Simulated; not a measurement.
**CH₈N₂Si (SMILES CN[SiH2]N): density, localisation and related maps**

```xyz
12

C    -1.5124    1.0460    0.5733
N    -0.7500    0.0582   -0.1541
Si    0.8273   -0.4682    0.2446
N     1.5828   -1.0255   -1.1861
H    -2.0995    1.6737   -0.1049
H    -0.8288    1.7049    1.1141
H    -2.1997    0.6123    1.3110
H    -1.3092   -0.5426   -0.7393
H     0.9501   -1.6320    1.1744
H     1.4303    0.7161    0.9263
H     2.2494   -1.7779   -1.1499
H     1.7366   -0.4204   -1.9754
```

Geometry: PBE0-D4/def2-TZVP.

Theory: RKS PBE0-D4/def2-TZVPP.

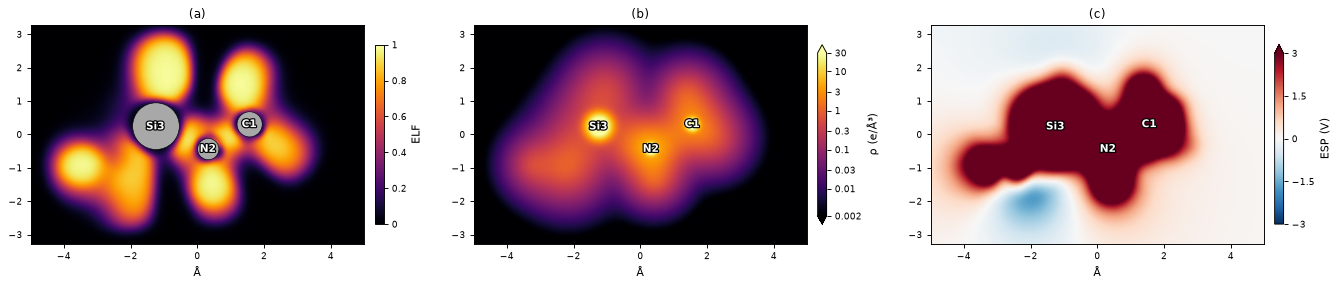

Figure 1. (a) ELF; (b) total electron density; (c) electrostatic potential on the plane of atoms C1, N2 and Si3. Grey discs cover the atomic cores in the ELF map.

What do the fields say about this system?

Answer. The section cuts through C, N and Si sites.
C–N (1.44 Å): ρ is about 1.9 e/Å³ halfway; the ELF peaks at about 0.90 between the atoms (a covalent bond).
Si–N (1.71 Å): ρ is about 1.1 e/Å³ halfway; the ELF peaks at about 0.90 between the atoms (a polar covalent bond).
The ELF also peaks beside N4, away from the bonds: lone-pair regions.
In this plane, outside the dense part of the molecule, the potential is most negative (−1.7 V) near N4, which lies off the plane.

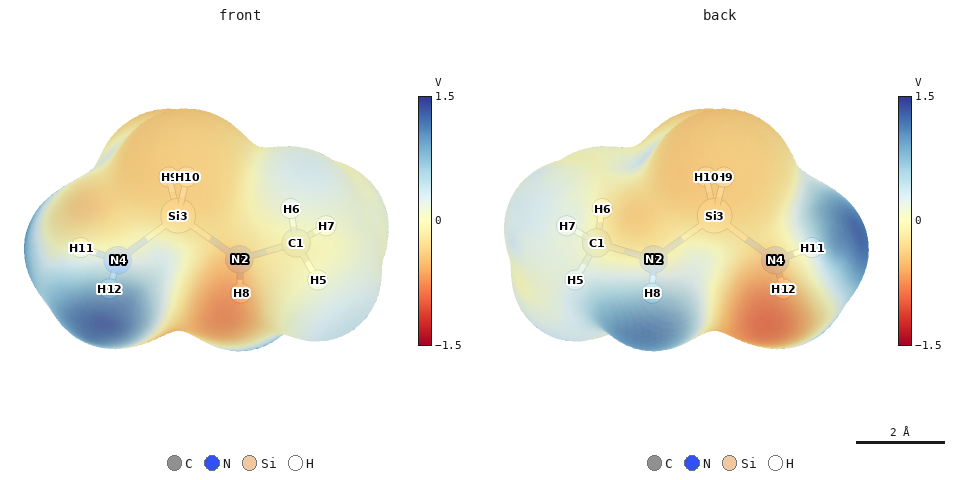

Figure 2. The electrostatic potential painted on the density surface at 0.001 e/bohr³, seen from the front and from behind; the colour scale runs from red (negative) to blue (positive).

Describe the electrostatic potential map.

Answer. The most negative region (about −0.9 V, or −21 kcal/mol for a unit charge) lies over N4, the most positive (about +1.2 V, or +28 kcal/mol for a unit charge) over H11 and H12.

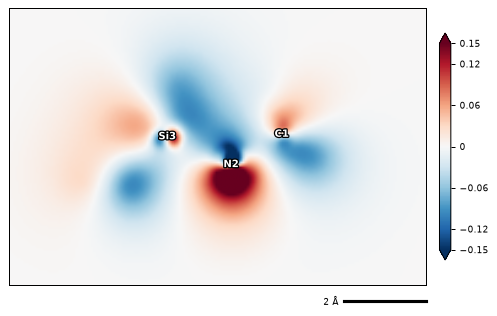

Figure 3. The HOMO on the plane of atoms C1, N2 and Si3 (values in Å⁻³ᐟ²; the overall sign is arbitrary).

Describe this orbital and give its energy.

Answer. By Hirshfeld shares it lies mainly on N2 (about 55 %), Si3 (about 10 %), C1 (about 10 %) and H9 (about 5 %). Its energy is −6.62 eV.

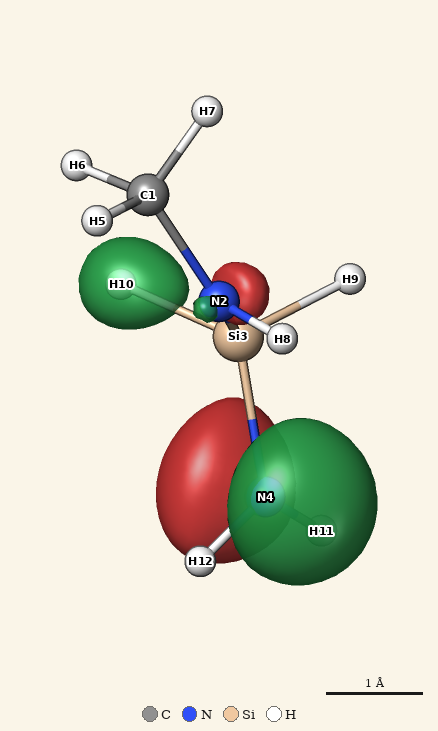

Figure 4. The HOMO−1 at ±0.2 Å⁻³ᐟ² (green and red are the two phases), seen at an oblique angle.

Where does this orbital lie, and at what energy?

Answer. It lies mainly on N4 (about 65 %), Si3 (about 15 %) and H10 (about 10 %). Its energy is −7.38 eV.

Run time: the PBE0-D4/def2-TZVPP single point behind this (12 atoms in its input) took 2 s of wall time on 4 threads of AMD EPYC 7B13. Command: `dft run in.yaml --threads 4 --pin off --events-out ev --progress --plain --max-ram 10444MiB`. The host was shared, so the time is rough. The program was a development build.
